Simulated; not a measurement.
# Phonon dispersion of BaCS₃

BaCS₃ (space group R3m, No. 160), a = 6.478 Å and c = 9.141 Å. The plot shows phonons computed with PBEsol by density-functional perturbation theory on 2 × 2 × 2 wavevectors (a plane-wave cutoff of 420 eV and 6 × 6 × 6 k-points), at the computed lattice constants.

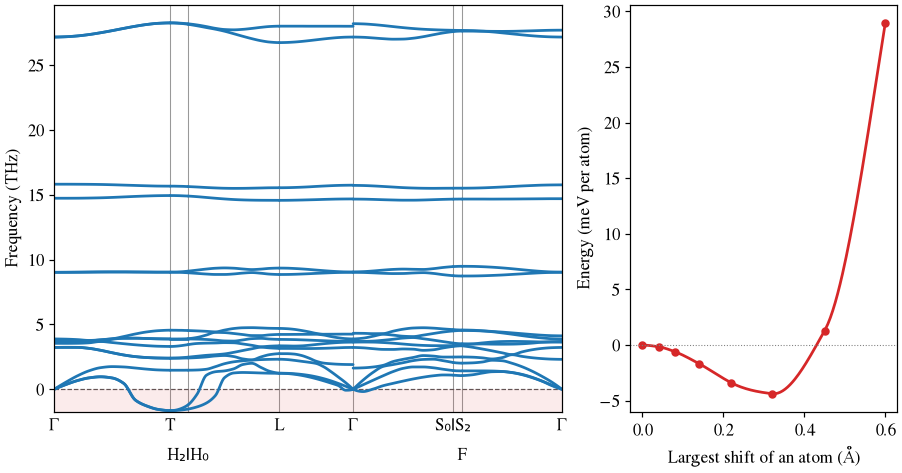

What lies below zero in the plot are imaginary frequencies. Two branches dip below zero; the softest mode has 1.65i THz, at T. In the harmonic approximation the energy therefore falls when the atoms are displaced along that mode, so this structure of BaCS₃ isn't a minimum of the energy with PBEsol. In it S has 72 % of the kinetic energy. The right-hand panel shows the energy as the atoms are moved along this pattern in the fixed cell: it falls to −4.4 meV per atom at a shift of about 0.32 Å and then rises again, one side of a double well. Vibrations at finite temperature, which this calculation leaves out, can still hold such a structure together.

The structure was drawn up for calculations; no measured crystal of this kind stands behind it.

Cost of the run (DFPT phonons, PBEsol, BaCS3, 5 atoms, k-mesh 6×6×6, cutoff 420 eV, q-mesh 2×2×2): 2.3 min of wall time on 8 threads of Arm Neoverse N1, shared host.
